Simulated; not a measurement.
## Single-point calculation of In3GaP4

System: In3GaP4 (Cm, 8 atoms in the cell).
Method: DFT, r2SCAN, plane waves, PAW.

The structure was built on a prototype by a generator; it need not be a known phase. The run did not end well. The geometry comes from this level: r2SCAN.

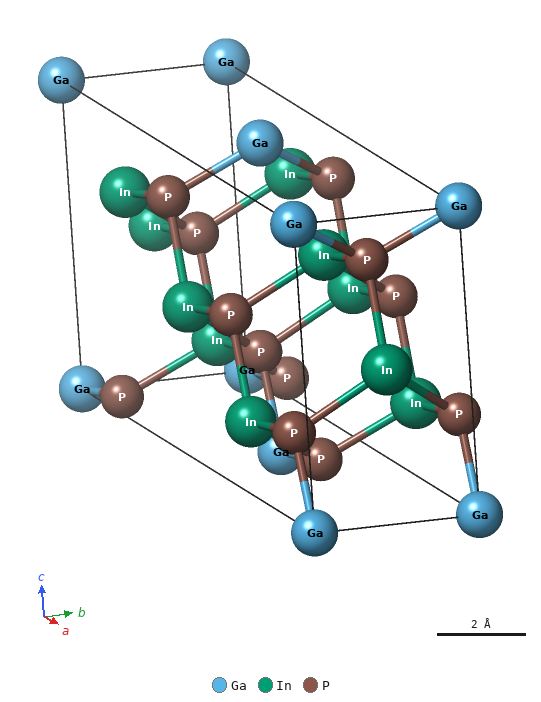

**Figure 1.** The input geometry (ball-and-stick view of the cell 2 times as large as that of the calculation, set on its symmetry axes, seen slightly off an axis). An atom can appear more than once, as a periodic image. Near neighbours in the periodic cell (some may lie outside the picture): Ga has 4 P at 2.37 to 2.43 Å; In has 4 P at 2.52 to 2.59 Å; P has 2 Ga at 2.43 Å and 2 In at 2.56 to 2.59 Å; P has 1 Ga at 2.37 to 2.39 Å and 3 In at 2.53 to 2.56 Å; P has 4 In at 2.52 to 2.55 Å.

### Outcome

```csv
quantity,value
outcome,stopped at the time limit
space group (tolerance 0.01 Å),Cm (8)
hardware,"4 threads of Intel Xeon (Sapphire Rapids), 32 GiB of memory available, shared host"
wall time,4.4 min (CPU time 18 min)
peak memory,5.8 GiB
```

### What went wrong

The run was cut off by its time limit, so the output is incomplete.

### Input
```yaml
crystal:
  lattice:
    - [6.793744903, -2.0458243232, 0.0059088028]
    - [6.793744903, 2.0458243232, 0.0059088028]
    - [-1.2291474141, 0.0, 6.9957180018]
  atoms:
    - { symbol: Ga, position: [0.0001543397, 0.0001543397, -0.0009497677] }
    - { symbol: In, position: [0.4998570162, 0.4998570162, 0.4997891526] }
    - { symbol: In, position: [0.2522586018, 0.2522586018, 0.7561327617] }
    - { symbol: In, position: [0.7471764829, 0.7471764829, 0.24371607] }
    - { symbol: P, position: [0.556105893, 0.556105893, 0.1698431357] }
    - { symbol: P, position: [0.0613942918, 0.0613942918, 0.7033637954] }
    - { symbol: P, position: [0.8233593847, 0.8233593847, 0.9416332088] }
    - { symbol: P, position: [0.30969399, 0.30969399, 0.4364716436] }
kpoints:
  mp_grid: { grid: [6, 6, 4] }
hamiltonian:
  xc: r2scan
scf:
  occupations: { method: fixed }
dielectric: {}
```

Command:
```bash
dft run input.yaml --threads 4 --pin off --max-ram 6451MiB --backend cpu --events-out ev --progress --plain --runs-dir out
```

### The program's output
```
Engine: dft, x86_64-unknown-linux-gnu
Pseudopotentials: kind: paw
Pseudopotential: Ga, paw, valence charge 13, recommended cutoff 500 eV (meta_gga), Ga.paw
Pseudopotential: In, paw, valence charge 13, recommended cutoff 500 eV (meta_gga), In.paw
Pseudopotential: P, paw, valence charge 5, recommended cutoff 500 eV (meta_gga), P.paw
Functional definition: r2SCAN
  parameter k0 = 0.174
  parameter k1 = 0.065
  parameter a1 = 4.9479
  exchange = r2scan_x(k0 = k0, k1 = k1, a1 = a1)
  correlation = r2scan_c
Crystal: 8 atoms, lattice volume = 194.494 Å³
Basis set: ecut = 500 eV, 4931 PW (Γ), exchange–correlation on 216×216×216 points (64 copies of the dense FFT grid, shifted against one another)
Bands: 44, of which v1, the nominal top of the filled ones, is band 36 counted from 1 (35 counted from 0)
Symmetry: 2 space group operations
k-points: 76 of 144 (irreducible under 1 space group operation, time reversal used)
Non-local potential: Ga, projectors of the file, l = 0: 2, l = 1: 2, l = 2: 3, l = 3: 1
Non-local potential: In, projectors of the file, l = 0: 2, l = 1: 2, l = 2: 2, l = 3: 2
Non-local potential: P, projectors of the file, l = 0: 2, l = 1: 2, l = 2: 2
PAW form: soft (Blöchl's): semilocal exchange-correlation on the pseudo side does not see the compensation charge
PAW frozen core: Ga, regenerated for the run's functional (the file was generated under x = pbe(κ = 0.804, μ = 0.2195149727645171), c = pbe(β = 0.06672455060314922))
PAW frozen core: In, regenerated for the run's functional (the file was generated under x = pbe(κ = 0.804, μ = 0.2195149727645171), c = pbe(β = 0.06672455060314922))
PAW frozen core: P, regenerated for the run's functional (the file was generated under x = pbe(κ = 0.804, μ = 0.2195149727645171), c = pbe(β = 0.06672455060314922))
PAW one-centre angular grid: Ga, 590 points (default); XC on 160 Gauss nodes
PAW one-centre angular grid: In, 590 points (default); XC on 289 of its mesh's 2783 points in the sphere
PAW one-centre angular grid: P, 302 points (default); XC on 160 Gauss nodes
Initial density: superposition of atomic densities (neutral atoms: chi_scale 0, normalization atom), corrected by the library's trained network
Initial wavefunctions: pseudopotential atomic-orbital guess
Functional: x = r2scan, c = r2scan; τ floored in thin density (d = 2e-4 eV/Å³)
SCF iter   1: F=—  HF=-23665.507139 eV  |F-HF|=—  |Δ(HF+E_count)|=         —  Δρ=7.12e-3  dr2=7.01e-2  dr2_τ=3.93e-2  ethr=1.77e-3  ⟨swp⟩=5.9  Hψ=13425  notcnv=0  defer=414
preconditioner: auto → Resta (q_TF=auto, 2.312 Å⁻¹)  ε∞=3.5  [insulator: Δε(μ)=1.044 eV  Ē_g=14.155 eV  n_scr=40 (ndim 8)  ℏωp=22.6 eV  f_vac=0.019  ε∞_Penn≈3.5]
SCF iter   2: F=—  HF=-23665.536889 eV  |F-HF|=—  |Δ(HF+E_count)|=   2.98e-2  Δρ=2.49e-3  dr2=7.72e-3  dr2_τ=3.44e-4  ethr=9.74e-5  ⟨swp⟩=3.0  Hψ=7004  notcnv=0  defer=456
SCF iter   3: F=—  HF=-23665.536633 eV  |F-HF|=—  |Δ(HF+E_count)|=   2.56e-4  Δρ=1.41e-3  dr2=2.31e-3  dr2_τ=6.08e-5  ethr=1.07e-5  ⟨swp⟩=2.0  Hψ=6035  notcnv=0  defer=456
SCF iter   4: F=—  HF=-23665.536837 eV  |F-HF|=—  |Δ(HF+E_count)|=   2.04e-4  Δρ=3.77e-4  dr2=2.75e-4  dr2_τ=7.94e-6  ethr=3.21e-6  ⟨swp⟩=2.0  Hψ=6035  notcnv=0  defer=456
SCF iter   5: F=—  HF=-23665.536893 eV  |F-HF|=—  |Δ(HF+E_count)|=   5.53e-5  Δρ=6.84e-5  dr2=1.20e-5  dr2_τ=5.05e-7  ethr=3.83e-7  ⟨swp⟩=2.0  Hψ=5671  notcnv=0  defer=454
SCF iter   6: F=—  HF=-23665.536898 eV  |F-HF|=—  |Δ(HF+E_count)|=   5.30e-6  Δρ=1.42e-5  dr2=8.83e-7  dr2_τ=3.17e-8  ethr=1.66e-8  ⟨swp⟩=3.0  Hψ=7523  notcnv=0  defer=454
SCF iter   7: F=—  HF=-23665.536879 eV  |F-HF|=—  |Δ(HF+E_count)|=   1.85e-5  Δρ=4.87e-6  dr2=5.71e-8  dr2_τ=4.65e-9  ethr=1.23e-9  ⟨swp⟩=3.0  Hψ=5896  notcnv=0  defer=454
SCF iter   8: F=—  HF=-23665.536879 eV  |F-HF|=—  |Δ(HF+E_count)|=   2.11e-8  Δρ=1.22e-6  dr2=4.45e-9  dr2_τ=4.25e-10  ethr=7.93e-11  ⟨swp⟩=2.0  Hψ=5177  notcnv=0  defer=454
SCF iter   9: F=—  HF=-23665.536879 eV  |F-HF|=—  |Δ(HF+E_count)|=  5.49e-10  Δρ=3.60e-7  dr2=3.37e-10  dr2_τ=1.62e-11  ethr=6.18e-12  ⟨swp⟩=2.1  Hψ=5517  notcnv=0  defer=454
SCF iter  10: F=-23665.536879 eV  HF=-23665.536879 eV  |F-HF|=0.00e0  |Δ(HF+E_count)|=  9.09e-11  Δρ=1.11e-7  dr2=3.33e-11  dr2_τ=1.36e-12  ethr=1.00e-12  ⟨swp⟩=13.3  Hψ=14383  notcnv=0
SCF 1 converged in 10 iterations: F = -23665.536879 eV  dr2 = 3.33e-11
  greatest PAW one-centre occupation: 0.994 electrons in one spin orbital (limit 2), on the Ga atom at site 0 (counted from 0), in its partial waves of l = 2
NSCF: frozen V_eff on 3 k-points
DFPT response loops at Γ: preconditioner auto → Resta (q_TF=auto, 2.312 Å⁻¹)  ε∞=7.4 (no band partly filled); β = 1.00, the filter's whole step (`scf.mixing.beta` (0.50) is not read by the response loops at its default; to damp them type it under 1.00, their step now; it binds the ground state too); Broyden in place of MSR1
── the response to a field inside a basis, on 12×12×8 k-points: an SCF that follows is theirs, and a resumed run solves both again ──
Bands: 37, of which v1, the nominal top of the filled ones, is band 36 counted from 1 (35 counted from 0)
k-points: 312
Initial density: handed on by an earlier stage of this run
Initial wavefunctions: pseudopotential atomic-orbital guess (no wavefunctions were taken with the density)
Eigensolver: Dense (312 Hₖ)
SCF iter   1: F=—  HF=-23665.283526 eV  |F-HF|=—  |Δ(HF+E_count)|=         —  Δρ=4.34e-4  dr2=1.87e-4  dr2_τ=2.88e-5  ethr=1.00e-1
preconditioner: auto → Resta (q_TF=auto, 2.312 Å⁻¹)  ε∞=4.1  [insulator: Δε(μ)=1.149 eV  Ē_g=12.770 eV  n_scr=40 (ndim 8)  ℏωp=22.6 eV  f_vac=0.013  ε∞_Penn≈4.1]
SCF iter   2: F=—  HF=-23665.283667 eV  |F-HF|=—  |Δ(HF+E_count)|=   1.41e-4  Δρ=2.38e-4  dr2=6.12e-5  dr2_τ=2.43e-6  ethr=2.59e-7
SCF iter   3: F=—  HF=-23665.283728 eV  |F-HF|=—  |Δ(HF+E_count)|=   6.09e-5  Δρ=7.63e-5  dr2=9.62e-6  dr2_τ=2.44e-7  ethr=8.50e-8
Step cancelled. What follows is not a result of the run: it is the report of the run's own solve, on kpoints, which converged after 10 SCF iterations.
Free energy (F): -23665.536879 eV
Harris-Foulkes:  -23665.536879 eV  (|F-HF|=0.00e0)
Internal energy: -23665.536879 eV  (E = F + TS)
E sigma→0 (E₀):  -23665.536879 eV
Fermi energy:    6.689444 eV
--- Per-component energies (eV) ---
  E_band       = -264.243990
  E_kinetic    = 1123.294053
  E_local      = -6469.259808  (includes V_loc(G=0)·N_el)
  E_nonlocal   = 1665.320635
  E_hartree    = 2709.165897
  E_xc         = -897.031671
  E_vxc        = -637.204387  (∫ρ·V_xc dr)
  E_paw        = -16864.533454  (= ΣΔE_a)
  E_vpaw       = -1401.358732  (= ΣTr[D̂ρ^β])
  E_aug_tail   = -0.000018  (compensation charges beyond the density's cutoff)
  E_vtau       = 36.632447  (kinetic-family band-sum trace: ∫τ·v_τ [+ j·A + Jᵃ·Aᵃ] dr)
  E_ewald      = -4934.372713
  E_core_change = 1.880199  (= ΣΔE_core)
  E_smearing   = -0.000000  (= −TS)
  E_closure    = -0.000000  (closes the sum)
  Σ components = -23665.536879   (vs F -23665.536879, Δ=0.00e0)
--- Band table (eV; the first three rows and the last of 76) ---
  k-point 0: bands = ["-8.4158", "-8.4065", "-8.3482", "-8.3005", "-8.2773", "-8.1959", "-8.1240", "-8.0764", "-8.0230", "-8.0187", "-7.9917", "-7.9847", "-7.9515", "-7.9362", "-7.9100", "-7.9100", "-7.8697", "-7.8403", "-7.8383", "-7.8180", "-5.4942", "-3.6505", "-3.4182", "-3.3038", "0.5305", "0.9554", "1.2459", "3.7291", "3.8127", "4.5653", "4.9684", "5.5960", "5.6998", "6.6028", "6.6477", "6.6894", "7.7840", "8.5170", "9.2858", "9.7094", "10.9550", "10.9948", "10.9948", "11.4241"]
  k-point 1: bands = ["-8.4151", "-8.4052", "-8.3476", "-8.3004", "-8.2769", "-8.1859", "-8.1271", "-8.0811", "-8.0217", "-8.0165", "-7.9917", "-7.9778", "-7.9586", "-7.9420", "-7.9104", "-7.9092", "-7.8668", "-7.8436", "-7.8404", "-7.8227", "-5.3272", "-4.0870", "-3.5309", "-3.0571", "0.5283", "1.0011", "2.0944", "3.1094", "4.6058", "4.6395", "4.7435", "5.1495", "5.3701", "5.5567", "6.3603", "6.3634", "8.7017", "9.1929", "9.6074", "9.8140", "10.6890", "10.9301", "11.4058", "11.4732"]
  k-point 2: bands = ["-8.4143", "-8.4039", "-8.3469", "-8.3002", "-8.2765", "-8.1745", "-8.1267", "-8.0927", "-8.0210", "-8.0152", "-7.9801", "-7.9746", "-7.9625", "-7.9556", "-7.9108", "-7.9083", "-7.8603", "-7.8521", "-7.8403", "-7.8277", "-4.9660", "-4.6714", "-3.3215", "-3.1899", "0.6075", "1.2070", "3.1769", "3.4263", "3.6633", "3.6957", "4.7549", "5.2776", "5.5908", "5.6703", "5.7423", "5.8137", "9.0490", "9.7835", "9.8696", "10.0143", "10.4627", "10.6204", "11.6939", "12.3259"]
  k-point 75: bands = ["-8.4159", "-8.4036", "-8.3468", "-8.3008", "-8.2768", "-8.1858", "-8.1306", "-8.0699", "-8.0417", "-8.0194", "-7.9754", "-7.9621", "-7.9570", "-7.9570", "-7.9192", "-7.9114", "-7.8604", "-7.8471", "-7.8383", "-7.8267", "-4.5639", "-4.2930", "-3.9634", "-3.8715", "1.8450", "2.0890", "2.3739", "2.5648", "4.3275", "4.5623", "4.6303", "4.8397", "4.9630", "5.0442", "5.9547", "6.1669", "8.8542", "9.5267", "9.6832", "9.7301", "10.2321", "10.5059", "11.6204", "11.6452"]
End of that report.
Error: SIGTERM received: cancelled by the caller after 3 completed SCF iterations
```
